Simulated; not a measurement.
# CH4NS2: a changed input and its effect

System: CH4NS2, charge +1.
Method of run A: RHF/def2-SVPD.

Text and figures count atoms from 1; the logs count them from 0 in places.

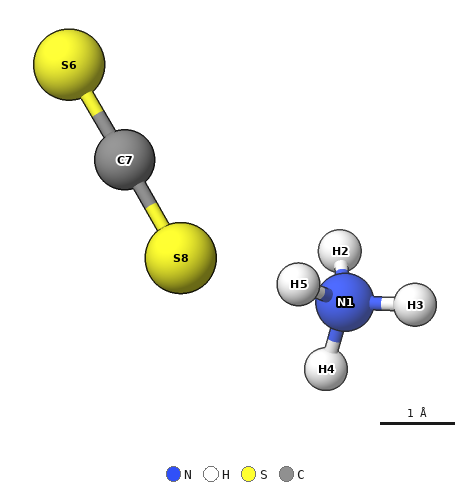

**Figure 1.** The structure (ball-and-stick view, seen at a tilt; atoms are numbered from 1 in the order of the input). Bond lengths as drawn: C–S 1.52 to 1.57 Å and H–N 1.01 to 1.02 Å.

## Input, run A
```yaml
crystal:
  periodic: [false, false, false]
  atoms:
    - { symbol: "N", position_ang: [-0.024329, -0.038526, -1.564585] }
    - { symbol: H, position_ang: [0.373076, 0.888163, -1.664968] }
    - { symbol: H, position_ang: [0.583904, -0.716062, -2.009931] }
    - { symbol: H, position_ang: [-0.937036, -0.063221, -2.004691] }
    - { symbol: H, position_ang: [-0.119212, -0.267537, -0.5717] }
    - { symbol: S, position_ang: [0.500935, 1.110065, 3.79182] }
    - { symbol: C, position_ang: [0.002315, -0.027142, 2.907874] }
    - { symbol: S, position_ang: [-0.519989, -1.218854, 2.025683] }
total_charge: 1
basis:
  gaussian: { orbitals: def2-SVPD }
hamiltonian:
  xc: hf
output:
  forces: true
```

Command:
```bash
dft run input.yaml --threads 1 --pin off --max-ram 2560MiB --backend cpu --events-out ev --progress --plain --runs-dir out
```

Hardware: 1 thread of AMD EPYC (Zen 3), 189 GiB of memory available, shared host.

## Output (run A)
```
Engine: dft, x86_64-unknown-linux-gnu
Functional definition: HF
  exchange = exact_x
  correlation = 0
1204 factors; integrals over basis functions are off by at most 9.8e-4 eV
mean field evaluation 1: about -24192.8931 eV, gradient 2.8e1 eV
mean field evaluation 2: about -24193.1015 eV, gradient 2.8e1 eV
mean field evaluation 4: about -24195.0850 eV, gradient 3.1e0 eV
mean field evaluation 8: about -24195.1229 eV, gradient 3.1e-1 eV
mean field -24195.12333882 eV, -889.1543826580 hartree, gradient 4.1e-5 eV, S^2 0.000000; 0 other end points of the search recorded, 0 dependent functions left out
the calculation of the forces begins
reference -24195.12333882 eV, -889.1543826580 hartree; 24, 24 occupied and 102, 102 virtual orbitals, 1204 factors
Total energy: -24195.12333882 eV, -889.1543826580 hartree
Atom 0 at    -0.024329    -0.038526    -1.564585 Å, force    -0.026505    -0.063286     0.219503 eV/Å
Atom 1 at     0.373076     0.888163    -1.664968 Å, force     0.008661     0.019976     0.014706 eV/Å
Atom 2 at     0.583904    -0.716062    -2.009931 Å, force     0.010223    -0.017793    -0.000012 eV/Å
Atom 3 at    -0.937036    -0.063221    -2.004691 Å, force    -0.019919    -0.004875     0.000106 eV/Å
Atom 4 at    -0.119212    -0.267537    -0.571700 Å, force     0.007044     0.017190    -0.088255 eV/Å
Atom 5 at     0.500935     1.110065     3.791820 Å, force     0.056784     0.129595     0.092540 eV/Å
Atom 6 at     0.002315    -0.027142     2.907874 Å, force    -0.118396    -0.270192    -0.193777 eV/Å
Atom 7 at    -0.519989    -1.218854     2.025683 Å, force     0.082109     0.189385    -0.044810 eV/Å
Dipole moment:     0.077552     0.211267    -2.945632 e Å
```

The input of run B differs as follows (lines with − go, lines with + come):
```diff
-    - { symbol: S, position_ang: [0.500935, 1.110065, 3.79182] }
-    - { symbol: C, position_ang: [0.002315, -0.027142, 2.907874] }
-    - { symbol: S, position_ang: [-0.519989, -1.218854, 2.025683] }
+    - { symbol: S, position_ang: [1.018449, 2.31796, 2.494731] }
+    - { symbol: C, position_ang: [0.436977, 0.985187, 2.037754] }
+    - { symbol: S, position_ang: [-0.16674, -0.398953, 1.60081] }
```

What does this change do to the results?

With the same method and basis, run B lies 1.0 kcal/mol higher. The largest force goes from 0.353 to 0.498 eV/Å.

## Output (run B)
```
Engine: dft, x86_64-unknown-linux-gnu
Functional definition: HF
  exchange = exact_x
  correlation = 0
1204 factors; integrals over basis functions are off by at most 9.7e-4 eV
mean field evaluation 1: about -24192.8327 eV, gradient 2.9e1 eV
mean field evaluation 2: about -24193.0326 eV, gradient 2.9e1 eV
mean field evaluation 4: about -24195.0430 eV, gradient 3.1e0 eV
mean field evaluation 8: about -24195.0789 eV, gradient 3.0e-1 eV
mean field -24195.07926622 eV, -889.1527630197 hartree, gradient 3.6e-5 eV, S^2 0.000000; 0 other end points of the search recorded, 0 dependent functions left out
the calculation of the forces begins
reference -24195.07926622 eV, -889.1527630197 hartree; 24, 24 occupied and 102, 102 virtual orbitals, 1204 factors
Total energy: -24195.07926622 eV, -889.1527630197 hartree
Atom 0 at    -0.024329    -0.038526    -1.564585 Å, force    -0.033850    -0.073298    -0.491882 eV/Å
Atom 1 at     0.373076     0.888163    -1.664968 Å, force    -0.014471    -0.033723     0.021806 eV/Å
Atom 2 at     0.583904    -0.716062    -2.009931 Å, force    -0.016307     0.030868    -0.029980 eV/Å
Atom 3 at    -0.937036    -0.063221    -2.004691 Å, force     0.033474     0.009624    -0.030427 eV/Å
Atom 4 at    -0.119212    -0.267537    -0.571700 Å, force     0.065965     0.151870     0.031859 eV/Å
Atom 5 at     1.018449     2.317960     2.494731 Å, force    -0.037936    -0.086909    -0.033137 eV/Å
Atom 6 at     0.436977     0.985187     2.037754 Å, force     0.077670     0.177830     0.073579 eV/Å
Atom 7 at    -0.166740    -0.398953     1.600810 Å, force    -0.074544    -0.176263     0.458181 eV/Å
Dipole moment:    -0.173965    -0.376971    -2.235568 e Å
```

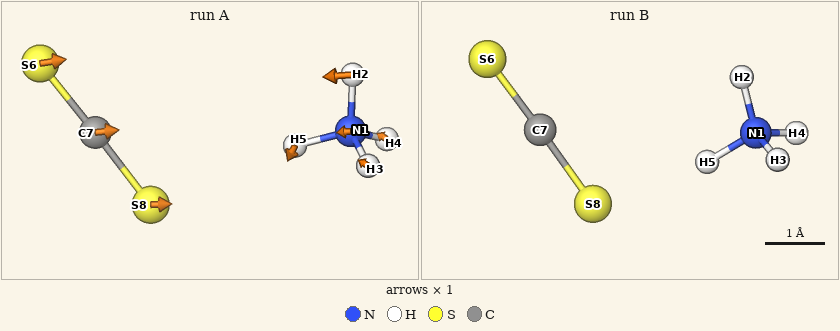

**Figure 2.** The two input geometries at one scale (ball-and-stick view, seen at a tilt). The orange arrows on the first give the shifts of the atoms after the best rigid fit, at true length. H2 moves most after the best rigid fit: 0.54 Å. By element the largest moves are H 0.54 Å, S 0.49 Å, C 0.44 Å, N 0.26 Å.

## The two runs side by side

```tsv
quantity	run A	run B
outcome	converged	converged
total energy (hartree)	−889.154383	−889.152763
largest force (eV/Å)	0.353	0.498
basis functions	126	126
wall time (shared host)	6.6 s	6.5 s
```
